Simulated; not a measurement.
**Geometry relaxation, with input and output: CHO4S**

CHO4S, multiplicity 2, computed with UKS PBE0-D4/def2-TZVPP.

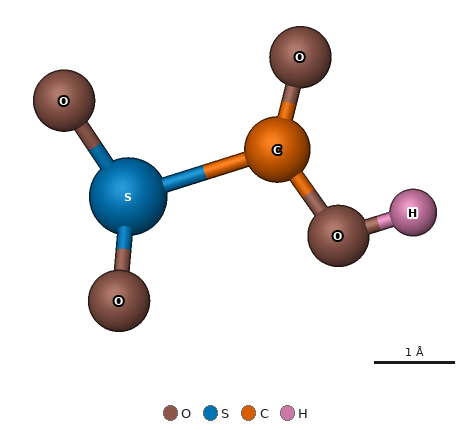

Figure 1. The input geometry (ball-and-stick view, seen on its broad side).

### Input
```yaml
crystal:
  periodic: [false, false, false]
  atoms:
    - { symbol: O, position_ang: [0.1643851, -1.38331471, -1.26459407] }
    - { symbol: S, position_ang: [-0.49851017, -0.15269333, -0.71779643] }
    - { symbol: O, position_ang: [-1.87827362, -0.17668286, -0.13711035] }
    - { symbol: O, position_ang: [0.16555311, 0.94739659, 1.77253124] }
    - { symbol: C, position_ang: [0.63124024, 0.40430736, 0.81433402] }
    - { symbol: O, position_ang: [1.89306713, 0.12809682, 0.50695725] }
    - { symbol: H, position_ang: [2.46188821, 0.44452013, 1.24799833] }
magnetization:
  spin_polarized: true
  initial_magnetization: 1
basis:
  gaussian: { orbitals: def2-TZVPP }
hamiltonian:
  xc: pbe0
  dispersion: d4
relax:
  f_tol: 0.002
  max_steps: 150
```

Run as:
```bash
dft run input.yaml --threads 4 --pin off --max-ram 10240MiB --backend cpu --events-out ev --progress --plain --runs-dir out
```

### What the program printed
```
The last accepted step is kept in [file] (removed where the run ends without a failure and the disk answers)
Engine: dft, x86_64-unknown-linux-gnu
Functional definition: PBE0
  parameter a = 0.25
  parameter kappa = 0.804
  parameter beta = 0.06672455060314922
  exchange = (1 - a)*pbe_x(kappa = kappa, mu = beta*pi^2/3) + a*exact_x
  correlation = pbe_c(beta = beta)
1158 factors; their error is unknown
mean field evaluation 1: about -20053.9658 eV, gradient 6.0e1 eV
mean field evaluation 2: about -20010.8429 eV, gradient 1.3e2 eV
mean field evaluation 4: about -20065.3124 eV, gradient 1.0e1 eV
mean field evaluation 8: about -20065.6796 eV, gradient 3.1e-1 eV
mean field evaluation 16: about -20065.7179 eV, gradient 3.8e-3 eV
mean field -20065.71793277 eV, -737.4015329973 hartree, gradient 7.6e-5 eV, S^2 0.759694; 0 other end points of the search recorded, 0 dependent functions left out
the calculation of the forces begins
reference -20065.71795577 eV, -737.4015338423 hartree; 28, 27 occupied and 183, 184 virtual orbitals, 1158 factors
relax step   1: F+E_penalty+E_count = -20065.85698963 eV  Δ(F+E_penalty+E_count) = +0.000e0 eV  max|allowed force component| = 2.503e0 eV/Å  Δτ_max = 0.0000 Å  (39 SCF iters, accepted)
these checks for a lower state are left out or cut short: starts, cluster_reference, orbital_swaps, neighbouring_geometries, increment
1158 factors; their error is unknown
mean field -20065.86432109 eV, -737.4069126686 hartree, gradient 1.3e-5 eV, S^2 0.758594; 0 other end points of the search recorded, 0 dependent functions left out
[... from here on the field's lines of each further geometry are left out, up to the last ...]
relax step   2: F+E_penalty+E_count = -20066.00433696 eV  Δ(F+E_penalty+E_count) = -1.473e-1 eV  max|allowed force component| = 1.589e0 eV/Å  Δτ_max = 0.0268 Å  (43 SCF iters, accepted)
relax step   3: F+E_penalty+E_count = -20066.06361116 eV  Δ(F+E_penalty+E_count) = -5.927e-2 eV  max|allowed force component| = 4.328e-1 eV/Å  Δτ_max = 0.0507 Å  (41 SCF iters, accepted)
relax step   4: F+E_penalty+E_count = -20066.07107871 eV  Δ(F+E_penalty+E_count) = -7.468e-3 eV  max|allowed force component| = 1.195e-1 eV/Å  Δτ_max = 0.0262 Å  (42 SCF iters, accepted)
relax step   5: F+E_penalty+E_count = -20066.07198769 eV  Δ(F+E_penalty+E_count) = -9.090e-4 eV  max|allowed force component| = 6.961e-2 eV/Å  Δτ_max = 0.0091 Å  (41 SCF iters, accepted)
relax step   6: F+E_penalty+E_count = -20066.07233917 eV  Δ(F+E_penalty+E_count) = -3.515e-4 eV  max|allowed force component| = 3.752e-2 eV/Å  Δτ_max = 0.0075 Å  (41 SCF iters, accepted)
relax step   7: F+E_penalty+E_count = -20066.07273200 eV  Δ(F+E_penalty+E_count) = -3.928e-4 eV  max|allowed force component| = 1.197e-1 eV/Å  Δτ_max = 0.0260 Å  (41 SCF iters, accepted)
relax step   8: F+E_penalty+E_count = -20066.07343008 eV  Δ(F+E_penalty+E_count) = -6.981e-4 eV  max|allowed force component| = 4.180e-2 eV/Å  Δτ_max = 0.0327 Å  (42 SCF iters, accepted)
relax step   9: F+E_penalty+E_count = -20066.07341444 eV  Δ(F+E_penalty+E_count) = +1.563e-5 eV  max|allowed force component| = 1.886e-1 eV/Å  Δτ_max = 0.0769 Å  (40 SCF iters, rejected (line search))
relax step  10: F+E_penalty+E_count = -20066.07364109 eV  Δ(F+E_penalty+E_count) = -2.110e-4 eV  max|allowed force component| = 6.376e-2 eV/Å  Δτ_max = 0.0302 Å  (43 SCF iters, accepted)
relax step  11: F+E_penalty+E_count = -20066.07387037 eV  Δ(F+E_penalty+E_count) = -2.293e-4 eV  max|allowed force component| = 5.034e-2 eV/Å  Δτ_max = 0.0376 Å  (42 SCF iters, accepted)
relax step  12: F+E_penalty+E_count = -20066.07378581 eV  Δ(F+E_penalty+E_count) = +8.456e-5 eV  max|allowed force component| = 5.662e-2 eV/Å  Δτ_max = 0.0069 Å  (41 SCF iters, rejected (line search))
relax step  13: F+E_penalty+E_count = -20066.07400166 eV  Δ(F+E_penalty+E_count) = -1.313e-4 eV  max|allowed force component| = 1.200e-2 eV/Å  Δτ_max = 0.0033 Å  (43 SCF iters, accepted)
relax step  14: F+E_penalty+E_count = -20066.07400980 eV  Δ(F+E_penalty+E_count) = -8.138e-6 eV  max|allowed force component| = 5.135e-3 eV/Å  Δτ_max = 0.0016 Å  (32 SCF iters, accepted)
relax step  15: F+E_penalty+E_count = -20066.07401192 eV  Δ(F+E_penalty+E_count) = -2.128e-6 eV  max|allowed force component| = 3.650e-3 eV/Å  Δτ_max = 0.0007 Å  (31 SCF iters, accepted)
the calculation of the forces begins
reference -20065.93282607 eV, -737.4094301802 hartree; 28, 27 occupied and 183, 184 virtual orbitals, 1158 factors
relax step  16: F+E_penalty+E_count = -20066.07401267 eV  Δ(F+E_penalty+E_count) = -7.503e-7 eV  max|allowed force component| = 1.801e-3 eV/Å  Δτ_max = 0.0006 Å  (29 SCF iters, accepted)
1158 factors; their error is unknown
mean field evaluation 128: about -20065.8520 eV, gradient 3.3e0 eV
```

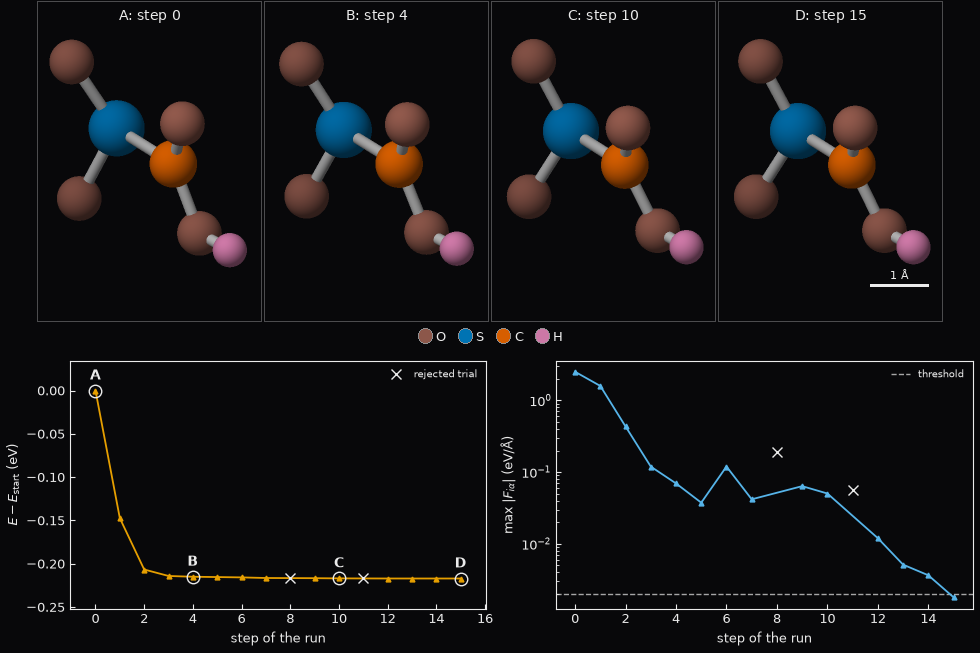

Figure 2. Frames of the relaxation (ball-and-stick view, seen at a tilt) above the curves, on which the letters mark them (the first geometry is step 0 here and step 1 in the log).

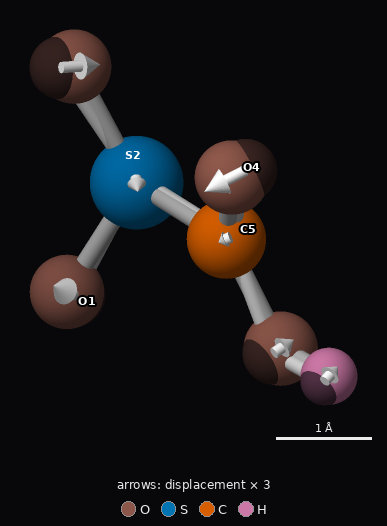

Figure 3. Start (faint) and end (solid) with the displacements as white arrows, magnified 3 times (ball-and-stick view, seen at a tilt). The two geometries are laid on each other by the best rigid fit. The largest moves after the best rigid fit, 0.16 Å, are those of O3 and O4. By element the largest moves are O 0.16 Å, H 0.08 Å, S 0.06 Å, C 0.05 Å. Distances before and after: S2–C5 1.983 → 1.906 Å, S2–O3 1.497 → 1.442 Å, O1–S2 1.501 → 1.448 Å, O6–H7 0.986 → 0.968 Å. Among the angles that change: O3–S2–C5 103.3° → 105.6°. Over 15 geometry steps the energy falls by 0.217 eV. Largest force component: 2.5 eV/Å at the start, 0.0018 eV/Å at the end. The line search rejected the trial steps at points 8, 11 (counted from 0) and went back. (Atoms are counted from 1 in the order of the input.)

```
mean field -20065.93280310 eV, -737.4094293363 hartree, gradient 8.4e-5 eV, S^2 0.757624; 1 other end points of the search recorded, 0 dependent functions left out
the calculation of the forces begins
reference -20065.93282607 eV, -737.4094301802 hartree; 28, 27 occupied and 183, 184 virtual orbitals, 1158 factors
Total energy: -20066.07403564 eV, -737.4146195362 hartree
Atom 0 at     0.102868    -1.423891    -1.147174 Å, force    -0.000691     0.000048     0.000043 eV/Å
Atom 1 at    -0.452220    -0.171860    -0.677137 Å, force     0.000958     0.000323     0.000693 eV/Å
Atom 2 at    -1.817208    -0.056187    -0.226641 Å, force    -0.000171    -0.000449    -0.000543 eV/Å
Atom 3 at     0.151942     0.786876     1.797445 Å, force     0.000368    -0.000555    -0.001240 eV/Å
Atom 4 at     0.623915     0.357861     0.804307 Å, force    -0.000019     0.000733     0.001801 eV/Å
Atom 5 at     1.888828     0.210360     0.466999 Å, force     0.000452     0.000088    -0.000335 eV/Å
Atom 6 at     2.441226     0.508471     1.204522 Å, force    -0.000898    -0.000188    -0.000419 eV/Å
Dipole moment:     0.735762     0.335951     0.166453 e Å
```

### Trajectory as extended XYZ (Å, eV, eV/Å), 16 frames, from step=1 to step=16
```
7
Properties=species:S:1:pos:R:3:forces:R:3 step=1 energy=-20065.85699
O     0.1644   -1.3833   -1.2646   -1.2844   2.1755   0.9621
S    -0.4985   -0.1527   -0.7178   -0.8747  -1.9962   0.7648
O    -1.8783   -0.1767   -0.1371    2.5033  -0.0278  -1.1558
O     0.1656    0.9474    1.7725    0.6705  -0.8518  -1.4305
C     0.6312    0.4043    0.8143   -0.2759   0.5493   0.6709
O     1.8931    0.1281    0.5070   -0.2771   0.4065   0.7779
H     2.4619    0.4445    1.2480   -0.4616  -0.2556  -0.5894
7
Properties=species:S:1:pos:R:3:forces:R:3 step=2 energy=-20066.00434
O     0.1554   -1.3674   -1.2461   -0.7688   1.3443   0.6298
S    -0.4878   -0.1566   -0.6936   -0.5795  -1.2047   0.3352
O    -1.8566   -0.1755   -0.1462    1.5887  -0.0056  -0.6529
O     0.1667    0.9294    1.7567    0.0721  -0.0509  -0.1550
C     0.6313    0.4088    0.8058   -0.1308  -0.1768  -0.2092
O     1.8852    0.1341    0.5044   -0.0683   0.1752   0.2543
H     2.4452    0.4388    1.2411   -0.1135  -0.0815  -0.2021
7
Properties=species:S:1:pos:R:3:forces:R:3 step=3 energy=-20066.06361
O     0.1373   -1.3479   -1.2168    0.1462  -0.2849  -0.2288
S    -0.4703   -0.1584   -0.6752    0.2285   0.1248   0.2525
O    -1.8112   -0.1568   -0.1585   -0.4070   0.0532   0.0519
O     0.1543    0.9127    1.7451   -0.0377   0.0030   0.2664
C     0.6202    0.3692    0.8100   -0.0840   0.1601  -0.4328
O     1.8750    0.1306    0.5005    0.0937  -0.0656   0.0550
H     2.4341    0.4621    1.2172    0.0603   0.0094   0.0358
7
Properties=species:S:1:pos:R:3:forces:R:3 step=4 energy=-20066.07108
O     0.1377   -1.3517   -1.2230    0.0422  -0.0429  -0.0171
S    -0.4731   -0.1634   -0.6699    0.0620   0.0556   0.0261
O    -1.8219   -0.1624   -0.1603   -0.0606   0.0285   0.0300
O     0.1564    0.9107    1.7503    0.0452   0.0263  -0.0107
C     0.6233    0.3924    0.7983   -0.1133  -0.1195  -0.0385
O     1.8793    0.1364    0.4999    0.0229   0.0517   0.0200
H     2.4377    0.4497    1.2270    0.0017   0.0003  -0.0097
7
Properties=species:S:1:pos:R:3:forces:R:3 step=5 energy=-20066.07199
O     0.1365   -1.3548   -1.2220    0.0099   0.0094   0.0027
S    -0.4706   -0.1635   -0.6683    0.0021  -0.0237   0.0294
O    -1.8224   -0.1555   -0.1633    0.0138   0.0251  -0.0039
O     0.1564    0.9073    1.7509    0.0254   0.0004   0.0199
C     0.6222    0.3838    0.8012   -0.0696  -0.0292  -0.0621
O     1.8795    0.1373    0.4997    0.0216   0.0190   0.0222
H     2.4379    0.4571    1.2240   -0.0031  -0.0010  -0.0082
7
Properties=species:S:1:pos:R:3:forces:R:3 step=6 energy=-20066.07234
O     0.1354   -1.3578   -1.2190    0.0061   0.0133   0.0078
S    -0.4681   -0.1641   -0.6661   -0.0238  -0.0375  -0.0024
O    -1.8218   -0.1486   -0.1663    0.0198   0.0207  -0.0049
O     0.1560    0.9015    1.7523    0.0129  -0.0091   0.0195
C     0.6209    0.3792    0.8013   -0.0257   0.0078  -0.0262
O     1.8796    0.1395    0.4984    0.0158   0.0042   0.0078
H     2.4373    0.4621    1.2217   -0.0052   0.0006  -0.0016
7
Properties=species:S:1:pos:R:3:forces:R:3 step=7 energy=-20066.07273
O     0.1281   -1.3720   -1.2052    0.0283  -0.0307  -0.0095
S    -0.4646   -0.1664   -0.6689    0.0345   0.0193   0.0118
O    -1.8209   -0.1290   -0.1819   -0.0622   0.0181   0.0233
O     0.1563    0.8788    1.7649   -0.0249   0.0272   0.0760
C     0.6212    0.3740    0.8057   -0.0067  -0.0432  -0.1197
O     1.8806    0.1509    0.4928    0.0256   0.0160   0.0147
H     2.4386    0.4752    1.2149    0.0055  -0.0066   0.0033
7
Properties=species:S:1:pos:R:3:forces:R:3 step=8 energy=-20066.07343
O     0.1202   -1.3897   -1.1862    0.0173  -0.0303  -0.0128
S    -0.4601   -0.1683   -0.6718    0.0172   0.0183   0.0247
O    -1.8199   -0.1031   -0.1968   -0.0385   0.0086   0.0076
O     0.1548    0.8482    1.7766   -0.0108  -0.0067   0.0177
C     0.6217    0.3663    0.8057   -0.0100   0.0141  -0.0418
O     1.8835    0.1695    0.4845    0.0197   0.0002  -0.0047
H     2.4392    0.4887    1.2104    0.0052  -0.0042   0.0094
7
Properties=species:S:1:pos:R:3:forces:R:3 step=9 energy=-20066.07341 accepted=F
O     0.1013   -1.4311   -1.1414   -0.0528   0.0796   0.0343
S    -0.4502   -0.1731   -0.6780   -0.0574  -0.0502   0.0200
O    -1.8178   -0.0450   -0.2331    0.1082  -0.0285  -0.0405
O     0.1515    0.7765    1.8042    0.0909  -0.0811  -0.1886
C     0.6234    0.3537    0.8058   -0.0124   0.0688   0.1386
O     1.8899    0.2146    0.4639   -0.0786   0.0182   0.0371
H     2.4413    0.5160    1.2008    0.0021  -0.0067  -0.0009
7
Properties=species:S:1:pos:R:3:forces:R:3 step=10 energy=-20066.07364
O     0.1120   -1.4059   -1.1691    0.0014  -0.0032   0.0231
S    -0.4570   -0.1716   -0.6705    0.0032   0.0225  -0.0638
O    -1.8219   -0.0817   -0.2133    0.0180  -0.0036   0.0274
O     0.1533    0.8197    1.7863    0.0024   0.0135   0.0247
C     0.6239    0.3644    0.8045   -0.0154  -0.0357  -0.0131
O     1.8877    0.1915    0.4751   -0.0096   0.0013   0.0028
H     2.4415    0.4952    1.2093   -0.0001   0.0051  -0.0012
7
Properties=species:S:1:pos:R:3:forces:R:3 step=11 energy=-20066.07387
O     0.1031   -1.4258   -1.1451   -0.0281   0.0374   0.0126
S    -0.4517   -0.1720   -0.6769   -0.0103  -0.0352   0.0037
O    -1.8177   -0.0526   -0.2284    0.0395  -0.0113  -0.0155
O     0.1509    0.7843    1.7988    0.0435  -0.0371  -0.0503
C     0.6240    0.3554    0.8053   -0.0114   0.0462   0.0192
O     1.8895    0.2126    0.4650   -0.0330   0.0015   0.0405
H     2.4413    0.5098    1.2036   -0.0002  -0.0015  -0.0103
7
Properties=species:S:1:pos:R:3:forces:R:3 step=12 energy=-20066.07379 accepted=F
O     0.1057   -1.4223   -1.1467   -0.0110   0.0121   0.0039
S    -0.4528   -0.1709   -0.6784    0.0024   0.0031   0.0092
O    -1.8170   -0.0579   -0.2243    0.0009  -0.0046  -0.0098
O     0.1515    0.7874    1.7977    0.0160   0.0154  -0.0384
C     0.6233    0.3617    0.8027    0.0074  -0.0566   0.0271
O     1.8882    0.2062    0.4674   -0.0192   0.0397   0.0073
H     2.4404    0.5074    1.2039    0.0034  -0.0090   0.0007
7
Properties=species:S:1:pos:R:3:forces:R:3 step=13 energy=-20066.07400
O     0.1034   -1.4240   -1.1469   -0.0107   0.0092   0.0044
S    -0.4522   -0.1719   -0.6770   -0.0003  -0.0041   0.0011
O    -1.8174   -0.0555   -0.2267    0.0112  -0.0062  -0.0053
O     0.1517    0.7865    1.7976    0.0083  -0.0031  -0.0070
C     0.6239    0.3576    0.8044    0.0021   0.0002  -0.0022
O     1.8890    0.2101    0.4666   -0.0120   0.0057   0.0117
H     2.4410    0.5088    1.2043    0.0014  -0.0018  -0.0027
7
Properties=species:S:1:pos:R:3:forces:R:3 step=14 energy=-20066.07401
O     0.1036   -1.4232   -1.1479   -0.0041  -0.0005   0.0011
S    -0.4524   -0.1719   -0.6769    0.0031   0.0043   0.0006
O    -1.8173   -0.0568   -0.2260    0.0012  -0.0037  -0.0014
O     0.1520    0.7880    1.7970   -0.0002   0.0017   0.0025
C     0.6239    0.3581    0.8043    0.0024  -0.0037  -0.0051
O     1.8888    0.2094    0.4672   -0.0037   0.0026   0.0033
H     2.4409    0.5081    1.2046    0.0012  -0.0007  -0.0009
7
Properties=species:S:1:pos:R:3:forces:R:3 step=15 energy=-20066.07401
O     0.1030   -1.4236   -1.1475   -0.0009  -0.0006  -0.0004
S    -0.4524   -0.1718   -0.6771    0.0012   0.0010   0.0015
O    -1.8173   -0.0566   -0.2263    0.0006  -0.0007  -0.0010
O     0.1519    0.7874    1.7971    0.0011  -0.0010  -0.0024
C     0.6239    0.3580    0.8042    0.0006   0.0014   0.0037
O     1.8889    0.2100    0.4672   -0.0004   0.0004  -0.0002
H     2.4413    0.5083    1.2047   -0.0023  -0.0005  -0.0012
7
Properties=species:S:1:pos:R:3:forces:R:3 step=16 energy=-20066.07401
O     0.1029   -1.4239   -1.1472   -0.0007   0.0000   0.0000
S    -0.4522   -0.1719   -0.6771    0.0010   0.0003   0.0007
O    -1.8172   -0.0562   -0.2266   -0.0002  -0.0004  -0.0005
O     0.1519    0.7869    1.7974    0.0004  -0.0006  -0.0012
C     0.6239    0.3579    0.8043    0.0000   0.0007   0.0018
O     1.8888    0.2104    0.4670    0.0005   0.0001  -0.0003
H     2.4412    0.5085    1.2045   -0.0009  -0.0002  -0.0004
```

### Results in brief

| quantity | value |
| --- | --- |
| outcome | converged |
| total energy | −20066.0740 eV |
| mean-field energy | −20065.9328 eV |
| ⟨S²⟩ | 0.758 |
| SCF solution under orbital rotations | stable |
| largest force (length of the vector) at the end | 0.002 eV/Å |
| hardware | 4 threads of Intel Xeon @ 2.50GHz (Skylake/Cascade Lake), 128 GiB of memory available, shared host |
| wall time | 83 s (CPU time 5.1 min) |
| peak memory | 0.71 GiB |
